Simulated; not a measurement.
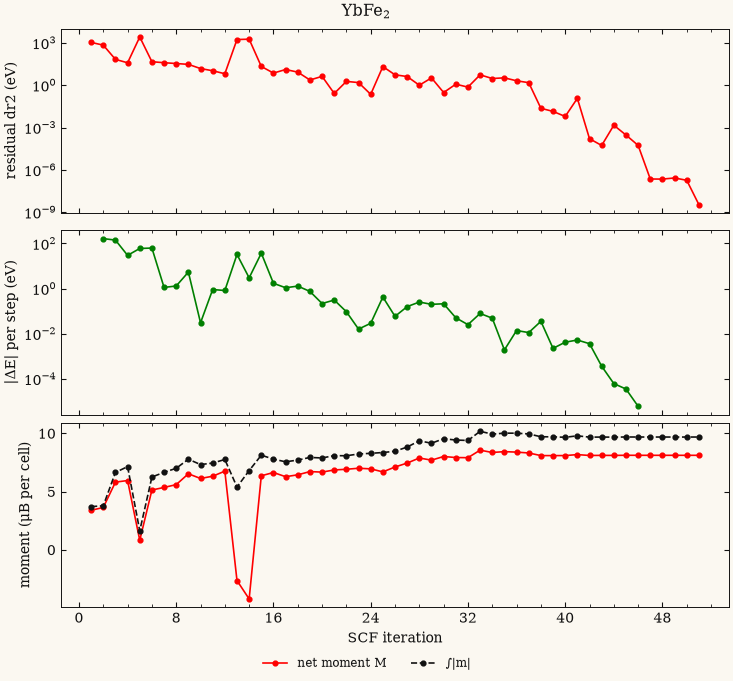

The plot shows the SCF iterations of a calculation: density residual dr2, step-to-step change of the Harris–Foulkes energy, magnetic moments. Energy differences below 3 × 10⁻⁶ eV aren't drawn. dr2 is the charge part; the magnetisation has a residual of its own.

- system: YbFe2 (Fd-3m, 6 atoms in the cell)
- method: DFT PBE, scalar-relativistic, plane waves, PAW; cutoff 420 eV, 4×4×4 k-mesh, Gaussian smearing of 0.1 eV, collinear spins

Q: Did the calculation converge?

A: It converged, after 51 iterations. The residual falls unevenly and jumps up by a factor of two or more 9 times on the way down, most sharply at step 13 (by a factor of about 300). The program keeps the magnetisation out of the quasi-Newton mixer until iteration 8 and then restarts the mixer with it.

Q: Read the residual at the first and at the last step drawn.

A: It starts near 10³ and ends near 3 × 10⁻⁹ eV.

Q: What happens to the magnetisation?

A: The net moment goes from 3.4 to 8.1 μB per cell, with excursions between −4.2 and 8.6 on the way. ∫|m| ends at 9.7 μB.

Run time: the PBE single point behind this (6 atoms in its input) needed 5.7 s of wall time on 8 threads of Arm Neoverse V2, with a peak memory of 0.57 GiB. Command: `dft run input.yaml --threads 8 --pin off --max-ram 14336MiB --backend cpu --events-out ev --progress --plain --runs-dir out`. The host was shared, so the time is rough. The program was a development build.
